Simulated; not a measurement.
# Be(0001) + 1 ML F (hollow) / vacuum / Be(0001): current against voltage

Aim: the current through Be(0001) + 1 ML F (hollow) / vacuum / Be(0001) against voltage, with the density solved under bias.

Program: an electronic-structure code. Level of theory: plane-wave DFT, PBE, PAW files; relaxation of a short slab with its outermost layers held, in the first sound run; inputs show where later runs differ. Results are calculated unless marked as measured.

## Step 1: The structure

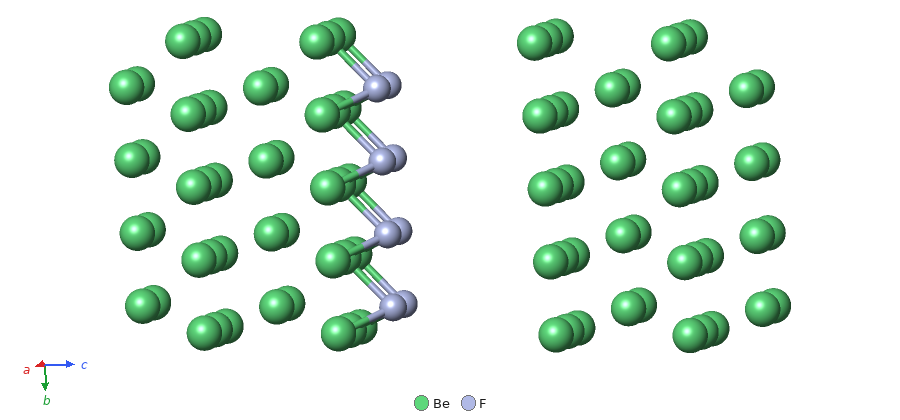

Start, viewed from the side, with the c axis across the page; beryllium green, fluorine light blue. 2×4×1 cells are drawn. Bonds to atoms that aren't drawn are left out. Some periodic images of atoms are drawn too.

The cell holds 9 atoms: 8 Be and 1 F. Its edges and angles: a = 2.287 Å, b = 2.287 Å, c = 31.565 Å, α = 90.0°, β = 90.0°, γ = 120.0°. It derives from Be. Vacuum lies along c.

## Step 2: Relaxation of a short slab

The distances at the junction aren't known in advance. A short slab of four layers a side finds them cheaply; its lowest layers are held, and so are the top ones, which fixes the distance between the electrodes.

input.yaml reads:

```yaml
crystal:
  lattice:
    - [2.2866, 0.0, 0.0]
    - [-1.1433, 1.9802536883, 0.0]
    - [0.0, 0.0, 31.5648297966]
  atoms:
    - { symbol: Be, position: [0.3333333333, 0.6666666667, 0.1900849787] }
    - { symbol: Be, position: [0.0, 0.0, 0.2468459374] }
    - { symbol: Be, position: [0.3333333333, 0.6666666667, 0.3036068961] }
    - { symbol: Be, position: [0.0, 0.0, 0.3603678548] }
    - { symbol: F, position: [0.3333333333, 0.6666666667, 0.4020259218] }
    - { symbol: Be, position: [0.0, 0.0, 0.5445896559] }
    - { symbol: Be, position: [0.3333333333, 0.6666666667, 0.6013506146] }
    - { symbol: Be, position: [0.0, 0.0, 0.6581115732] }
    - { symbol: Be, position: [0.3333333333, 0.6666666667, 0.7148725319] }
kpoints:
  mp_grid: { grid: [13, 13, 1] }
hamiltonian:
  xc: pbe
scf:
  occupations: { method: fermi_dirac, width: 0.1 }
relax:
  f_tol: 0.03
  max_steps: 80
  constraints: [{ sites: [0, 1, 8, 7] }]
output:
  write_potential: true
  write_density: true
  volumetric_format: npy
```

The run is started by

```bash
> dft run input.yaml --threads 8 --pin off --max-ram 14336MiB --backend cpu --events-out ev --progress --plain --runs-dir out
```

Numbers of over 12 decimals in the logs are rounded to 6 here.

Log:

```text
Engine: dft, x86_64-unknown-linux-gnu
Pseudopotentials: kind: paw
Pseudopotential: Be, paw, valence charge 2, recommended cutoff 420 eV (normal), Be.paw
Pseudopotential: F, paw, valence charge 7, recommended cutoff 420 eV (normal), F.paw
Functional definition: PBE
  parameter kappa = 0.804
  parameter beta = 0.066725
  exchange = pbe_x(kappa = kappa, mu = beta*pi^2/3)
  correlation = pbe_c(beta = beta)
Crystal: 9 atoms, lattice volume = 142.927 Å³
Basis set: ecut = 420 eV, 2781 PW (Γ), exchange–correlation on 32×32×432 points (8 copies of the dense FFT grid, shifted against one another)
Bands: 21, of which v1, the nominal top of the filled ones, is band 12 counted from 1 (11 counted from 0)
Symmetry: 6 space group operations
Space group: P3m1 (ITA 156), of the structure as read, at distance tolerance 5.2e-5 Å
k-points: 21 of 169 (time reversal used)
Non-local potential: Be, projectors of the file, l = 0: 2, l = 1: 2, l = 2: 1
Non-local potential: F, projectors of the file, l = 0: 2, l = 1: 2, l = 2: 1
PAW form: soft (Blöchl's): semilocal exchange-correlation on the pseudo side does not see the compensation charge
PAW one-centre angular grid: Be, 110 points (default); XC on 64 Gauss nodes
PAW one-centre angular grid: F, 110 points (default); XC on 64 Gauss nodes
Initial density: superposition of atomic densities (neutral atoms: chi_scale 0, normalization atom), corrected by the library's trained network
Initial wavefunctions: pseudopotential atomic-orbital guess
Functional: x = pbe(κ = 0.804, μ = 0.219515), c = pbe(β = 0.066725)
SCF iter   1: F=—  HF=-1549.970885 eV  |F-HF|=—  |Δ(HF+E_count)|=         —  Δρ=2.53e-2  dr2=9.42e1  ethr=1.77e-3  ⟨swp⟩=11.5  Hψ=4037  notcnv=0  defer=17
preconditioner: auto → LDOS  [metal: Δε(μ)=0.093 eV  Ē_g=9.316 eV  σ=0.100 eV  W_gap=0.22  n_scr=20 (ndim 8)  ℏωp=14.2 eV  f_vac=0.380  D(μ)=1.80/eV (n_scr^D=14)  β→1.0]
SCF iter   2: F=—  HF=-1554.162206 eV  |F-HF|=—  |Δ(HF+E_count)|=    4.19e0  Δρ=4.69e-2  dr2=4.14e2  ethr=1.77e-3  ⟨swp⟩=4.4  Hψ=1117  notcnv=0  defer=43  recentre
SCF iter   3: F=—  HF=-1548.499782 eV  |F-HF|=—  |Δ(HF+E_count)|=    5.66e0  Δρ=5.66e-3  dr2=2.29e0  ethr=1.77e-3  ⟨swp⟩=2.5  Hψ=989  notcnv=0  defer=31
SCF iter   4: F=—  HF=-1548.460644 eV  |F-HF|=—  |Δ(HF+E_count)|=   3.91e-2  Δρ=2.44e-3  dr2=2.24e-1  ethr=1.77e-3  ⟨swp⟩=1.4  Hψ=635  notcnv=0  defer=32
SCF iter   5: F=—  HF=-1548.455024 eV  |F-HF|=—  |Δ(HF+E_count)|=   5.62e-3  Δρ=1.21e-3  dr2=2.37e-2  ethr=9.75e-4  ⟨swp⟩=1.4  Hψ=468  notcnv=0  defer=36
SCF iter   6: F=—  HF=-1548.454625 eV  |F-HF|=—  |Δ(HF+E_count)|=   4.00e-4  Δρ=5.76e-4  dr2=5.22e-3  ethr=1.03e-4  ⟨swp⟩=1.0  Hψ=391  notcnv=0  defer=36
SCF iter   7: F=—  HF=-1548.454560 eV  |F-HF|=—  |Δ(HF+E_count)|=   6.43e-5  Δρ=1.95e-4  dr2=5.07e-4  ethr=2.27e-5  ⟨swp⟩=1.1  Hψ=413  notcnv=0  defer=37
SCF iter   8: F=-1548.454551 eV  HF=-1548.454553 eV  |F-HF|=1.14e-6  |Δ(HF+E_count)|=   7.60e-6  Δρ=2.77e-5  dr2=2.54e-6  ethr=9.78e-8  ⟨swp⟩=12.4  Hψ=3727  notcnv=0
SCF 1 converged in 8 iterations: F = -1548.454551 eV  dr2 = 2.54e-6
  greatest PAW one-centre occupation: 0.937 electrons in one spin orbital (limit 2), on the F atom at site 4 (counted from 0), in its partial waves of l = 0
relax step   1: F+E_penalty+E_count = -1548.45455146 eV  Δ(F+E_penalty+E_count) = +0.000e0 eV  max|allowed force component| = 3.670e0 eV/Å  Δτ_max = 0.0000 Å  (8 SCF iters, dr2 threshold 2.25e-5 eV, accepted)
Initial density: handed on by an earlier stage of this run
Initial wavefunctions: those handed on with the density
SCF iter   1: F=—  HF=-1549.012094 eV  |F-HF|=—  |Δ(HF+E_count)|=         —  Δρ=1.18e-2  dr2=1.15e0  ethr=3.10e-3  ⟨swp⟩=4.7  Hψ=1846  notcnv=0  defer=17
preconditioner: auto → LDOS  [metal: Δε(μ)=0.071 eV  Ē_g=9.278 eV  σ=0.100 eV  W_gap=0.17  n_scr=20 (ndim 8)  ℏωp=14.2 eV  f_vac=0.382  D(μ)=1.87/eV (n_scr^D=14)  β→1.0]
SCF iter   2: F=—  HF=-1548.939392 eV  |F-HF|=—  |Δ(HF+E_count)|=   7.27e-2  Δρ=6.01e-3  dr2=5.13e-2  ethr=3.10e-3  ⟨swp⟩=2.1  Hψ=857  notcnv=0  defer=40
SCF iter   3: F=—  HF=-1548.934039 eV  |F-HF|=—  |Δ(HF+E_count)|=   5.35e-3  Δρ=1.53e-3  dr2=1.83e-2  ethr=2.23e-4  ⟨swp⟩=2.1  Hψ=755  notcnv=0  defer=46
SCF iter   4: F=—  HF=-1548.932889 eV  |F-HF|=—  |Δ(HF+E_count)|=   1.15e-3  Δρ=8.81e-4  dr2=5.33e-3  ethr=7.95e-5  ⟨swp⟩=1.4  Hψ=457  notcnv=0  defer=46
SCF iter   5: F=—  HF=-1548.932651 eV  |F-HF|=—  |Δ(HF+E_count)|=   2.38e-4  Δρ=3.71e-4  dr2=5.45e-4  ethr=2.32e-5  ⟨swp⟩=2.1  Hψ=589  notcnv=0  defer=46
SCF iter   6: F=-1548.932600 eV  HF=-1548.932603 eV  |F-HF|=3.13e-6  |Δ(HF+E_count)|=   4.79e-5  Δρ=6.44e-5  dr2=6.63e-6  ethr=4.35e-7  ⟨swp⟩=12.0  Hψ=3981  notcnv=0
SCF 2 converged in 6 iterations: F = -1548.932600 eV  dr2 = 6.63e-6
  greatest PAW one-centre occupation: 0.936 electrons in one spin orbital (limit 2), on the F atom at site 4 (counted from 0), in its partial waves of l = 0
relax step   2: F+E_penalty+E_count = -1548.93260003 eV  Δ(F+E_penalty+E_count) = -4.780e-1 eV  max|allowed force component| = 2.350e0 eV/Å  Δτ_max = 0.1302 Å  (6 SCF iters, dr2 threshold 1.00e-4 eV, accepted)
SCF iter   1: F=—  HF=-1549.336630 eV  |F-HF|=—  |Δ(HF+E_count)|=         —  Δρ=1.31e-2  dr2=4.01e0  ethr=3.10e-3  ⟨swp⟩=4.7  Hψ=1915  notcnv=0  defer=31
preconditioner: auto → LDOS  [metal: Δε(μ)=0.163 eV  Ē_g=9.957 eV  σ=0.100 eV  W_gap=0.36  n_scr=20 (ndim 8)  ℏωp=14.2 eV  f_vac=0.388  D(μ)=1.67/eV (n_scr^D=14)  β→1.0]
SCF iter   2: F=—  HF=-1549.150954 eV  |F-HF|=—  |Δ(HF+E_count)|=   1.86e-1  Δρ=8.47e-3  dr2=1.72e-1  ethr=3.10e-3  ⟨swp⟩=2.6  Hψ=999  notcnv=0  defer=48
SCF iter   3: F=—  HF=-1549.125404 eV  |F-HF|=—  |Δ(HF+E_count)|=   2.56e-2  Δρ=1.36e-3  dr2=2.70e-2  ethr=7.50e-4  ⟨swp⟩=2.3  Hψ=988  notcnv=0  defer=50
SCF iter   4: F=—  HF=-1549.122758 eV  |F-HF|=—  |Δ(HF+E_count)|=   2.65e-3  Δρ=1.02e-3  dr2=6.88e-3  ethr=1.17e-4  ⟨swp⟩=1.7  Hψ=475  notcnv=0  defer=50
SCF iter   5: F=—  HF=-1549.122253 eV  |F-HF|=—  |Δ(HF+E_count)|=   5.05e-4  Δρ=5.48e-4  dr2=1.34e-3  ethr=2.99e-5  ⟨swp⟩=2.1  Hψ=548  notcnv=0  defer=50
SCF iter   6: F=—  HF=-1549.122034 eV  |F-HF|=—  |Δ(HF+E_count)|=   2.19e-4  Δρ=7.27e-5  dr2=3.56e-5  ethr=5.84e-6  ⟨swp⟩=2.1  Hψ=692  notcnv=0  defer=50
SCF iter   7: F=-1549.122033 eV  HF=-1549.122034 eV  |F-HF|=2.50e-7  |Δ(HF+E_count)|=   7.68e-7  Δρ=2.32e-5  dr2=8.31e-7  ethr=1.55e-7  ⟨swp⟩=12.7  Hψ=3554  notcnv=0
SCF 3 converged in 7 iterations: F = -1549.122033 eV  dr2 = 8.31e-7
  Residual-converged pass: ⟨swp⟩=1.0  Hψ=526  notcnv=0  max |occ|·‖R‖ = 7.0e-9 eV (tolerance 1.0e-8 eV)  dr2=8.31e-7  dr2_onsite=1.63e-8  max |Δocc| = 6.7e-11
  greatest PAW one-centre occupation: 0.935 electrons in one spin orbital (limit 2), on the F atom at site 4 (counted from 0), in its partial waves of l = 0
relax step   3: F+E_penalty+E_count = -1549.12203348 eV  Δ(F+E_penalty+E_count) = -1.894e-1 eV  max|allowed force component| = 8.343e-1 eV/Å  Δτ_max = 0.1777 Å  (7 SCF iters, dr2 threshold 1.00e-4 eV, accepted)
[...]
relax step   4: F+E_penalty+E_count = -1549.14049537 eV  Δ(F+E_penalty+E_count) = -1.846e-2 eV  max|allowed force component| = 2.218e-1 eV/Å  Δτ_max = 0.0914 Å  (6 SCF iters, dr2 threshold 8.77e-5 eV, accepted)
[...]
relax step   5: F+E_penalty+E_count = -1549.14300963 eV  Δ(F+E_penalty+E_count) = -2.514e-3 eV  max|allowed force component| = 5.564e-3 eV/Å  Δτ_max = 0.0364 Å  (6 SCF iters, dr2 threshold 3.47e-6 eV, accepted)
iter 1 solved again at ethr=6.07e-9 eV; its pass at ethr=3.10e-3 eV (dr2=1.40e-6 eV) is discarded
SCF iter   1: F=—  HF=-1549.142994 eV  |F-HF|=—  |Δ(HF+E_count)|=         —  Δρ=1.17e-5  dr2=1.40e-6  ethr=6.07e-9  ⟨swp⟩=1.0  Hψ=1386  notcnv=0  defer=49
preconditioner: auto → LDOS  [metal: Δε(μ)=0.035 eV  Ē_g=10.131 eV  σ=0.100 eV  W_gap=0.09  n_scr=20 (ndim 8)  ℏωp=14.2 eV  f_vac=0.382  D(μ)=1.89/eV (n_scr^D=14)  β→1.0]
SCF iter   2: F=—  HF=-1549.143011 eV  |F-HF|=—  |Δ(HF+E_count)|=   1.63e-5  Δρ=9.37e-6  dr2=5.07e-7  ethr=6.07e-9  ⟨swp⟩=2.0  Hψ=604  notcnv=0  defer=49
SCF iter   3: F=-1549.143011 eV  HF=-1549.143011 eV  |F-HF|=1.10e-9  |Δ(HF+E_count)|=   5.45e-8  Δρ=1.96e-6  dr2=1.56e-8  ethr=4.35e-10  ⟨swp⟩=9.5  Hψ=2978  notcnv=0
SCF 6 converged in 3 iterations: F = -1549.143011 eV  dr2 = 1.56e-8
relax step   6: F+E_penalty+E_count = -1549.14301063 eV  Δ(F+E_penalty+E_count) = -1.006e-6 eV  max|allowed force component| = 5.975e-3 eV/Å  Δτ_max = 0.0000 Å  (3 SCF iters, accepted)
NSCF: frozen V_eff on 21 k-points
the band table was solved once a step of the walk had ended and its energy, with any forces and stress, was formed, with the checks that follow a solve (3706 applications of the Hamiltonian). They found nothing against the state; the energy, forces and stress were not computed again (output.eigenvalues in the input reference)
WARN: The output density's exchange-correlation potential varies sharply where the density is thin. Do not read a vacuum level from v_tot or v_xc, or from such a field of the output density. On a cell that repeats whose density bears no net charge and no dipole along the vacuum's axis use v_es (v_loc + v_h of the components); under efield.dipole_correction with no amplitude use v_es + v_field, which holds any externa [...]
SCF converged after 3 iterations
Free energy (F): -1549.143011 eV
Harris-Foulkes:  -1549.143011 eV  (|F-HF|=1.10e-9)
Internal energy: -1549.081594 eV  (E = F + TS)
E sigma→0 (E₀):  -1549.112302 eV
Entropy (-TS):   -0.061416 eV (-6.824 meV/atom)
Fermi energy:    1.355579 eV
--- Per-component energies (eV) ---
  E_band       = -137.263161
  E_kinetic    = 369.202210
  E_local      = -13029.594053  (includes V_loc(G=0)·N_el)
  E_nonlocal   = 109.882596
  E_hartree    = 6377.820142
  E_xc         = -234.654148
  E_vxc        = -264.385771  (∫ρ·V_xc dr)
  E_paw        = -677.448275  (= ΣΔE_a)
  E_vpaw       = -78.003879  (= ΣTr[D̂ρ^β])
  E_aug_tail   = 0.002110  (compensation charges beyond the density's cutoff)
  E_ewald      = 5535.707824
  E_smearing   = -0.061416  (= −TS)
  E_closure    = -0.000000  (closes the sum)
  Σ components = -1549.143011   (vs F -1549.143011, Δ=0.00e0)
--- Forces (eV/Å), atoms counted from 1 ---
  atom   1  Be    -0.00000000    -0.00000000    -0.16612756
  atom   2  Be     0.00000000     0.00000000     0.17230314
  atom   3  Be    -0.00000000    -0.00000000    -0.00597516
  atom   4  Be    -0.00000000    -0.00000000    -0.00120881
  atom   5  F      0.00000000     0.00000000     0.00423026
  atom   6  Be     0.00000000     0.00000000    -0.00465405
  atom   7  Be    -0.00000000    -0.00000000     0.00127902
  atom   8  Be     0.00000000     0.00000000    -0.18254837
  atom   9  Be    -0.00000000    -0.00000000     0.18270700
  max |Σ_I F_I| component: 5.47e-6 eV/Å
--- Band table (eV; the first three rows and the last of 21) ---
  k-point 0: bands = [... 8 lower, -4.5654, -4.5654, -1.8904, -1.3676, -0.7679, 4.1453, 4.8223, 5.9737, ... 5 higher]
  k-point 1: bands = [... 8 lower, -4.6462, -4.5495, -1.7177, -1.1776, -0.5567, 4.2600, 4.9503, 6.1808, ... 5 higher]
  k-point 2: bands = [... 8 lower, -4.4962, -4.0380, -1.2100, -0.6163, 0.0752, 4.5546, 5.3150, 6.7768, ... 5 higher]
  k-point 20: bands = [... 8 lower, 1.0456, 1.3800, 1.5596, 1.8207, 2.0387, 2.3913, 2.8916, 3.8009, ... 5 higher]
--- Relaxed structure (6 steps of the walk, 6 accepted, 0 SCFs on fresh bases) ---
  F+E_penalty+E_count = -1549.14301063 eV   max|allowed force component| = 5.975e-3 eV/Å
  atoms:
    - { symbol: Be, position: [0.333333, 0.666667, 0.190085] }
    - { symbol: Be, position: [0, -3.0839528462168923e-17, 0.246846] }
    - { symbol: Be, position: [0.333333, 0.666667, 0.304152] }
    - { symbol: Be, position: [0, -3.0839528462168923e-17, 0.362776] }
    - { symbol: F, position: [0.333333, 0.666667, 0.394016] }
    - { symbol: Be, position: [0, -3.0839528462168923e-17, 0.541712] }
    - { symbol: Be, position: [0.333333, 0.666667, 0.600127] }
    - { symbol: Be, position: [0, -3.0839528462168923e-17, 0.658112] }
    - { symbol: Be, position: [0.333333, 0.666667, 0.714873] }
```

The job ended after 4.5 s (8 threads of Intel Xeon Platinum 8488C (Sapphire Rapids), shared host; peak memory 0.57 GiB).

This run has no spin polarisation although its electron count is odd.

Relaxation path:

| step | energy less that of the first step (eV) | largest force component (eV/Å) |
| --- | --- | --- |
| 1 | 0.0000 | 3.6699 |
| 2 | -0.4780 | 2.3500 |
| 3 | -0.6675 | 0.8343 |
| 4 | -0.6859 | 0.2218 |
| 5 | -0.6885 | 0.0056 |
| 6 | -0.6885 | 0.0060 |

The run keeps the 6 symmetry operations that it works with, so distortions that break them were not tested.

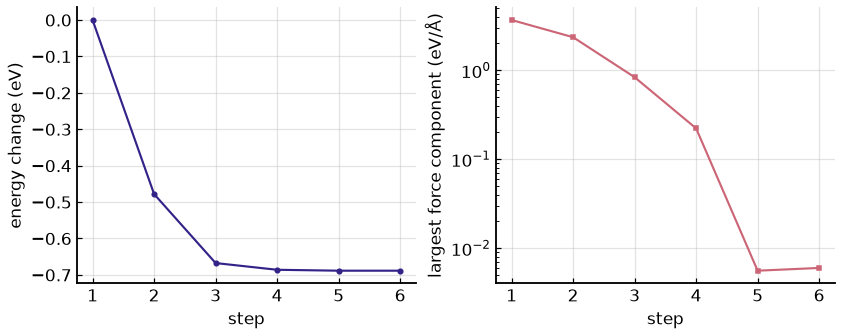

Energy and largest force along the relaxation.

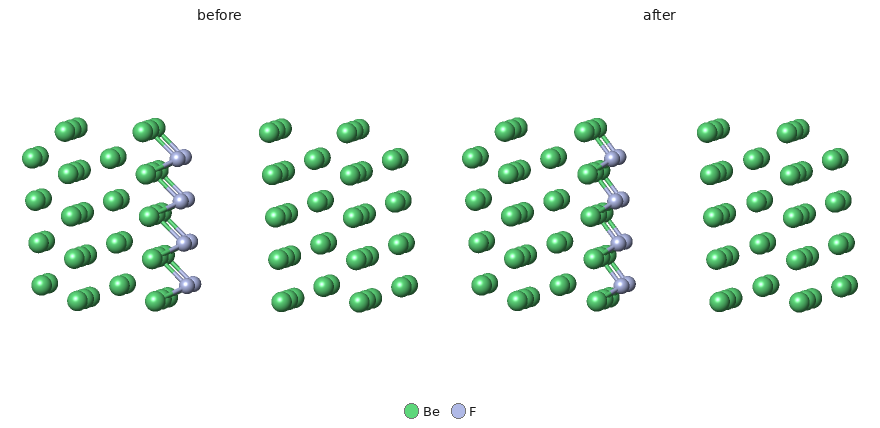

Before and after, at one scale. Bonds to atoms that aren't drawn are left out.

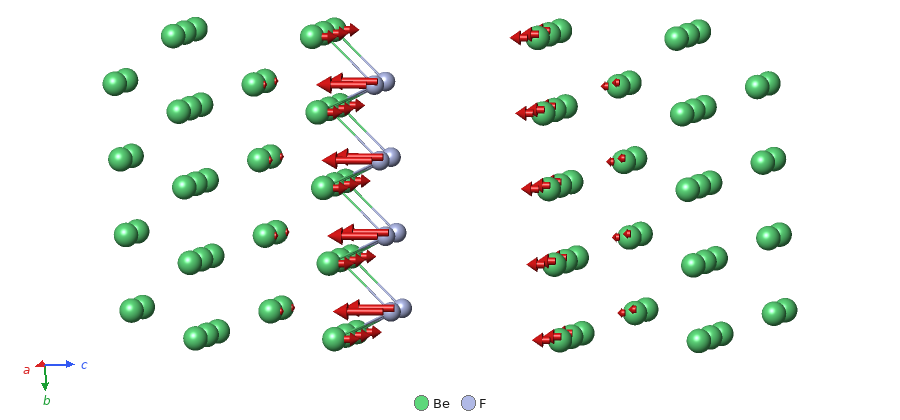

Displacements in the relaxation, exaggerated; the longest in the cell stands for 0.25 Å. Bonds to atoms that aren't drawn are left out. 2×4×1 cells are drawn. Some periodic images of atoms are drawn too.

The atoms that moved most (Å):

| atom | dx | dy | dz | length |
| --- | --- | --- | --- | --- |
| F5 | 0.000 | 0.000 | -0.253 | 0.253 |
| Be6 | 0.000 | 0.000 | -0.091 | 0.091 |
| Be4 | 0.000 | 0.000 | 0.076 | 0.076 |
| Be7 | 0.000 | 0.000 | -0.039 | 0.039 |
| Be3 | 0.000 | 0.000 | 0.017 | 0.017 |

This step gave:

```yaml
free_energy: -1549.1430 eV
energy_at_zero_smearing: -1549.1123 eV
fermi_energy: 1.356 eV
```

The largest force component on a free atom ends at 0.0060 eV/Å, under the tolerance of 0.03, after 6 steps.

(Part 1 of 2 ends here.)

[Logs are printed without paths, hosts, clocks, repeated set-up lines and the standing remarks that a program may print on its own settings, such as how far it seeks lower states.]

[Hosts, paths, dates, database ids (printed as entryN), source tags and the programs' standing remarks are cut or masked in the printed files.]
